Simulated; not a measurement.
**Ligand exchange: SiH(SiH3)F2 + SiH4 → SiH(SiH3)2F + HF**

Species: SiH(SiH3)F2, singlet; SiH4 `[SiH4]`, singlet; SiH(SiH3)2F, singlet; HF (hydrogen fluoride), singlet. The partners trade F for SiH3: Si–F and H–SiH3 bonds give way to Si–SiH3 and H–F.

Shapes, held fixed at every level: PBE0-D4/def2-TZVP. Programs: an electronic-structure code. The zero-point and thermal change to 298 K, harmonic and unscaled (PBE0-D4/def2-TZVP), is +3.6 kJ/mol.

```json
{"level": "SPW92/def2-TZVPP", "kind": "LDA", "ΔH(298 K) (kJ/mol)": "+136.6", "less CCSD(T)/CBS estimate": "-15.1", "core time (sum over the molecules)": "7.6 s"}
{"level": "r2SCAN-D4/def2-TZVPP", "kind": "meta-GGA", "ΔH(298 K) (kJ/mol)": "+152.6", "less CCSD(T)/CBS estimate": "+0.9", "core time (sum over the molecules)": "29 s"}
{"level": "wB97M-V/def2-TZVPP", "kind": "range-separated hybrid", "ΔH(298 K) (kJ/mol)": "+159.8", "less CCSD(T)/CBS estimate": "+8.1", "core time (sum over the molecules)": "66 s"}
{"level": "MP2/def2-SVP", "kind": "perturbation theory", "ΔH(298 K) (kJ/mol)": "+157.1", "less CCSD(T)/CBS estimate": "+5.4", "core time (sum over the molecules)": "–"}
{"level": "CCSD(T)/def2-TZVPP", "kind": "coupled cluster or CI", "ΔH(298 K) (kJ/mol)": "+154.7", "less CCSD(T)/CBS estimate": "+3.0", "core time (sum over the molecules)": "8.2 min"}
{"level": "CCSD/def2-TZVPP", "kind": "coupled cluster or CI", "ΔH(298 K) (kJ/mol)": "+158.7", "less CCSD(T)/CBS estimate": "+7.0", "core time (sum over the molecules)": "–"}
{"level": "CCSD(T)/CBS estimate", "kind": "coupled cluster or CI", "ΔH(298 K) (kJ/mol)": "+151.7", "less CCSD(T)/CBS estimate": "0.0", "core time (sum over the molecules)": "10 min"}
```

The highest level, CCSD(T)/CBS estimate, gives ΔH(298 K) = +151.7 kJ/mol; the levels span +136.6 to +159.8. The column of differences is taken from that level and isn't an error. No measured value is set beside it here. The CBS estimate extrapolates MP2 from def2-TZVPP and def2-QZVPP and adds CCSD(T) − MP2 in the triple-zeta set, cores frozen. Core time is wall time times threads, on shared x86 and Arm servers, and rough.

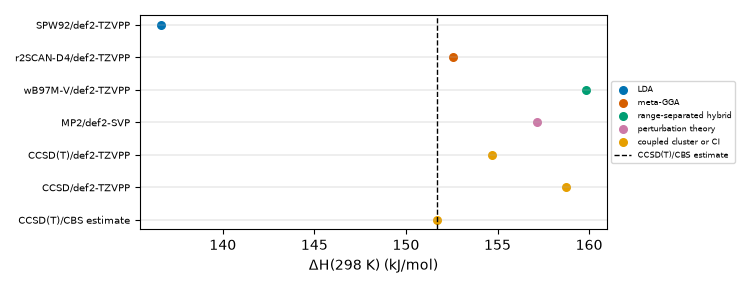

The values of the table, level by level.

Cost: 24 of the runs behind this (inputs of 2 to 11 atoms) took 0.15 s to 1.9 min of wall time each (median 1.8 s), on 2 to 4 threads of Arm Neoverse V2 (where recorded). Of these: CCSD(T)/def2-SVP single point (4 runs), 0.15 to 2.8 s each; r2SCAN-D4/def2-TZVPP single point (4 runs), 0.5 to 5.5 s each; wB97M-V/def2-TZVPP single point (4 runs), 0.55 to 13 s each; CCSD(T)/def2-TZVPP single point (4 runs), 0.25 to 85 s each; PBE0-D4/def2-TZVP vibrational analysis (4 runs), 1.2 s to 1.9 min each. This isn't a like-for-like benchmark. Some hosts were shared, so the times are rough. The program was a development build.
